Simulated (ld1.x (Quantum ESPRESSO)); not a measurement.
## Pseudopotential generation, with input and output: Gd

Gadolinium (Gd, Z = 64), core [Kr] 4d10, reference valence 4f7 5s2 5p6 5d1.5 6s1.5 6p0, valence charge 18. Level asked for: TM potential, PBE, scalar-relativistic, made with ld1.x (Quantum ESPRESSO) 7.5.

**Input file**
```
 &input
   title='Gd', zed=64., rel=1, dft='PBE', iswitch=3,
   config='[Xe] 4f7 5d1.5 6s1.5 6p0',
   nld=4, rlderiv=2.90, eminld=-6.0, emaxld=5.0, deld=0.02
 /
 &inputp
   pseudotype=2, tm=.true., lloc=-2, rcloc=2.00,
   nlcc=.true., new_core_ps=.true., rcore=0.65,
   file_pseudopw='Gd.UPF', file_wfcaegen='ae.wfc', file_wfcncgen='nc.wfc', file_beta='beta', file_chi='chi'
 /
4
5S  1  0   2.00   0.00  1.60  1.60  0.0
5P  2  1   6.00   0.00  1.95  1.95  0.0
5D  3  2   1.50   0.00  2.65  2.65  0.0
4F  4  3   7.00   0.00  0.80  0.80  0.0
 &test
   configts(1)='4f7 5s2 5p6 5d1.5 6s1.5 6p0'
 /
```

Command:
```bash
ld1.x < Gd.in > Gd.out
```

**The program's output**
```
     Program LD1 v.7.5
     --------------------------- All-electron run ----------------------------

     Gd
     scalar relativistic calculation

     atomic number is 64.00
     dft =PBE   lsd =0 sic =0 latt =0  beta=0.20 tr2=1.0E-14
     Exchange-correlation= PBE
                           (   1   4   3   4   0   0   0)
     mesh =1263 r(mesh) = 101.10069 a.u. xmin = -7.00 dx = 0.01250
     1 Ry =  13.60569312 eV, c = 137.03599908

     n l     nl                  e(Ry)          e(Ha)          e(eV)
     1 0     1S 1( 2.00)     -3682.5926     -1841.2963    -50104.2248
     2 0     2S 1( 2.00)      -607.9957      -303.9979     -8272.2033
     2 1     2P 1( 6.00)      -541.0066      -270.5033     -7360.7699
     3 0     3S 1( 2.00)      -134.7457       -67.3729     -1833.3089
     3 1     3P 1( 6.00)      -113.9967       -56.9983     -1551.0041
     4 0     4S 1( 2.00)       -27.0975       -13.5487      -368.6799
     4 1     4P 1( 6.00)       -20.2586       -10.1293      -275.6318
     3 2     3D 1(10.00)       -86.6215       -43.3107     -1178.5450
     5 0     5S 1( 2.00)        -3.5984        -1.7992       -48.9586
     5 1     5P 1( 6.00)        -1.9507        -0.9753       -26.5402
     4 2     4D 1(10.00)       -10.8007        -5.4003      -146.9504
     4 3     4F 1( 7.00)        -0.5827        -0.2914        -7.9286
     5 2     5D 1( 1.50)        -0.1543        -0.0772        -2.0996
     6 0     6S 1( 1.50)        -0.2851        -0.1425        -3.8786
     6 1     6P 1( 0.00)        -0.0895        -0.0448        -1.2183

     final scf error:  4.1E-15 reached in  36 iterations

     Etot =  -22542.185592 Ry,  -11271.092796 Ha, -306702.059491 eV

     Ekin =   24207.881452 Ry,   12103.940726 Ha,  329365.006192 eV
     Encl =  -54993.492500 Ry,  -27496.746250 Ha, -748224.582717 eV
     Eh   =    8740.522741 Ry,    4370.261370 Ha,  118920.870144 eV
     Exc  =    -497.097285 Ry,    -248.548642 Ha,   -6763.353109 eV

     normalization and overlap integrals

     s(1S/1S) =  1.000000  <r> =   0.0219  <r2> =    0.0007  r(max) =   0.0140
     s(2S/2S) =  1.000000  <r> =   0.0933  <r2> =    0.0103  r(max) =   0.0794
     s(2P/2P) =  1.000000  <r> =   0.0824  <r2> =    0.0083  r(max) =   0.0642
     s(3S/3S) =  1.000000  <r> =   0.2444  <r2> =    0.0682  r(max) =   0.2239
     s(3P/3P) =  1.000000  <r> =   0.2430  <r2> =    0.0684  r(max) =   0.2212
     s(4S/4S) =  1.000000  <r> =   0.5528  <r2> =    0.3448  r(max) =   0.5174
     s(4P/4P) =  1.000000  <r> =   0.5851  <r2> =    0.3893  r(max) =   0.5372
     s(3D/3D) =  1.000000  <r> =   0.2212  <r2> =    0.0575  r(max) =   0.1811
     s(5S/5S) =  1.000000  <r> =   1.3340  <r2> =    2.0021  r(max) =   1.1956
     s(5P/5P) =  1.000000  <r> =   1.5654  <r2> =    2.7873  r(max) =   1.3547
     s(4D/4D) =  1.000000  <r> =   0.6358  <r2> =    0.4689  r(max) =   0.5577
     s(4F/4F) =  1.000000  <r> =   0.8680  <r2> =    0.9972  r(max) =   0.5647
     s(5D/5D) =  1.000000  <r> =   2.9701  <r2> =   11.0944  r(max) =   1.9959
     s(6S/6S) =  1.000000  <r> =   4.0661  <r2> =   18.8441  r(max) =   3.4165
     s(6P/6P) =  1.000000  <r> =   5.8464  <r2> =   39.6102  r(max) =   4.7285

     ------------------------ End of All-electron run ------------------------

     --------------------- Generating NC pseudopotential ---------------------

      Generating local potential from pseudized AE potential:
      Matching radius rcloc =   2.0000
      Enforcing V''(0)=0 (lloc=-2)

      Local pseudo, rcloc= 1.996 Estimated cut-off energy=     8.05 Ry

      Computing core charge for nlcc:

       r > 0.66 : true rho core
      Core charge pseudized with two Bessel functions
      Integrated core pseudo-charge :  27.14

      Wfc   5S  rcut= 1.594  Using Troullier-Martins method

      Wfc   5P  rcut= 1.947  Using Troullier-Martins method

      Wfc   5D  rcut= 2.628  Using Troullier-Martins method

      Wfc   4F  rcut= 0.791  Using Troullier-Martins method

       Warning: n=2, l=0 expected 1 nodes, found 2
       Setting wfc to zero for this iteration
       (This warning will only be printed once per wavefunction)

     ------------------- End of pseudopotential generation -------------------

     --------------------------- All-electron run ----------------------------

     Gd
     scalar relativistic calculation

     atomic number is 64.00
     dft =PBE   lsd =0 sic =0 latt =0  beta=0.20 tr2=1.0E-14
     Exchange-correlation= PBE
                           (   1   4   3   4   0   0   0)
     mesh =1263 r(mesh) = 101.10069 a.u. xmin = -7.00 dx = 0.01250
     1 Ry =  13.60569312 eV, c = 137.03599908

     n l     nl                  e(Ry)          e(Ha)          e(eV)
     1 0     1S 1( 2.00)     -3682.5926     -1841.2963    -50104.2248
     2 0     2S 1( 2.00)      -607.9957      -303.9979     -8272.2033
     2 1     2P 1( 6.00)      -541.0066      -270.5033     -7360.7699
     3 0     3S 1( 2.00)      -134.7457       -67.3729     -1833.3089
     3 1     3P 1( 6.00)      -113.9967       -56.9983     -1551.0041
     4 0     4S 1( 2.00)       -27.0975       -13.5487      -368.6799
     4 1     4P 1( 6.00)       -20.2586       -10.1293      -275.6318
     3 2     3D 1(10.00)       -86.6215       -43.3107     -1178.5450
     5 0     5S 1( 2.00)        -3.5984        -1.7992       -48.9586
     5 1     5P 1( 6.00)        -1.9507        -0.9753       -26.5402
     4 2     4D 1(10.00)       -10.8007        -5.4003      -146.9504
     4 3     4F 1( 7.00)        -0.5827        -0.2914        -7.9286
     5 2     5D 1( 1.50)        -0.1543        -0.0772        -2.0996
     6 0     6S 1( 1.50)        -0.2851        -0.1425        -3.8786
     6 1     6P 1( 0.00)        -0.0895        -0.0448        -1.2183

     final scf error:  4.1E-15 reached in  36 iterations

     Etot =  -22542.185592 Ry,  -11271.092796 Ha, -306702.059491 eV

     Ekin =   24207.881452 Ry,   12103.940726 Ha,  329365.006192 eV
     Encl =  -54993.492500 Ry,  -27496.746250 Ha, -748224.582717 eV
     Eh   =    8740.522741 Ry,    4370.261370 Ha,  118920.870144 eV
     Exc  =    -497.097285 Ry,    -248.548642 Ha,   -6763.353109 eV

     normalization and overlap integrals

     s(1S/1S) =  1.000000  <r> =   0.0219  <r2> =    0.0007  r(max) =   0.0140
     s(2S/2S) =  1.000000  <r> =   0.0933  <r2> =    0.0103  r(max) =   0.0794
     s(2P/2P) =  1.000000  <r> =   0.0824  <r2> =    0.0083  r(max) =   0.0642
     s(3S/3S) =  1.000000  <r> =   0.2444  <r2> =    0.0682  r(max) =   0.2239
     s(3P/3P) =  1.000000  <r> =   0.2430  <r2> =    0.0684  r(max) =   0.2212
     s(4S/4S) =  1.000000  <r> =   0.5528  <r2> =    0.3448  r(max) =   0.5174
     s(4P/4P) =  1.000000  <r> =   0.5851  <r2> =    0.3893  r(max) =   0.5372
     s(3D/3D) =  1.000000  <r> =   0.2212  <r2> =    0.0575  r(max) =   0.1811
     s(5S/5S) =  1.000000  <r> =   1.3340  <r2> =    2.0021  r(max) =   1.1956
     s(5P/5P) =  1.000000  <r> =   1.5654  <r2> =    2.7873  r(max) =   1.3547
     s(4D/4D) =  1.000000  <r> =   0.6358  <r2> =    0.4689  r(max) =   0.5577
     s(4F/4F) =  1.000000  <r> =   0.8680  <r2> =    0.9972  r(max) =   0.5647
     s(5D/5D) =  1.000000  <r> =   2.9701  <r2> =   11.0944  r(max) =   1.9959
     s(6S/6S) =  1.000000  <r> =   4.0661  <r2> =   18.8441  r(max) =   3.4165
     s(6P/6P) =  1.000000  <r> =   5.8464  <r2> =   39.6102  r(max) =   4.7285

     ------------------------ End of All-electron run ------------------------

     Computing logarithmic derivative in   2.88604

       Warning: n=1, l=0 expected 0 nodes, found 1
       Setting wfc to zero for this iteration
       (This warning will only be printed once per wavefunction)

       Warning: n=4, l=3 expected 0 nodes, found 1
       Setting wfc to zero for this iteration
       (This warning will only be printed once per wavefunction)

       Warning: n=2, l=1 expected 0 nodes, found 1
       Setting wfc to zero for this iteration
       (This warning will only be printed once per wavefunction)

       Warning: n=3, l=2 expected 0 nodes, found 1
       Setting wfc to zero for this iteration
       (This warning will only be printed once per wavefunction)

 %%%%%%%%%%%%%%%%%%%%%%%%%%%%%%%%%%%%%%%%%%%%%%%%%%%%%%%%%%%%%%%%%%%%%%%%%%%%%%
     Error in routine run_pseudo (1):
     Errors in PS-KS equation
 %%%%%%%%%%%%%%%%%%%%%%%%%%%%%%%%%%%%%%%%%%%%%%%%%%%%%%%%%%%%%%%%%%%%%%%%%%%%%%

     stopping ...
```

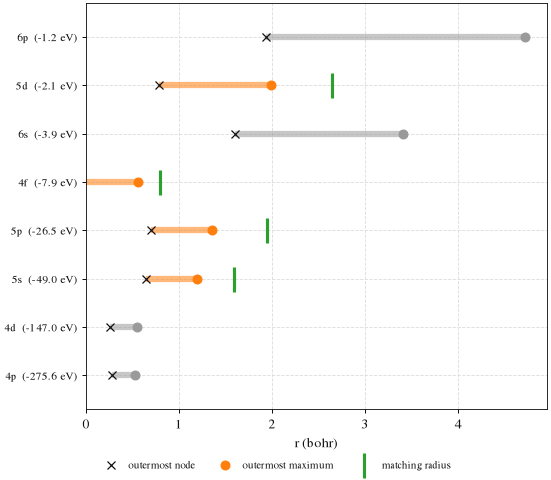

Fig. 1: Outer shells of the all-electron reference atom: each bar runs from the outermost node (or the nucleus) to the outermost maximum of u(r); the tick is the radius chosen for the pseudo-wave. Shells without a tick have no pseudo-wave of their own. Levels, nodes and maxima are from ld1.x, scalar-relativistic.

- Radii against the shells: 5s: 1.60 bohr, outside the maximum; 5p: 1.95 bohr, outside the maximum; 4f: 0.80 bohr, outside the maximum; 5d: 2.65 bohr, outside the maximum.

**What the run reported**

| quantity | value |
| --- | --- |
| outcome | ended with an error |
| hardware | 1 CPU thread, shared host |
| wall time | 1.1 s |

**Diagnosis**

The generator stopped with the message “run_pseudo: Errors in PS-KS equation”. In words: the pseudo-atom solver did not find the valence states with the expected number of nodes, which is the usual sign of a ghost state.
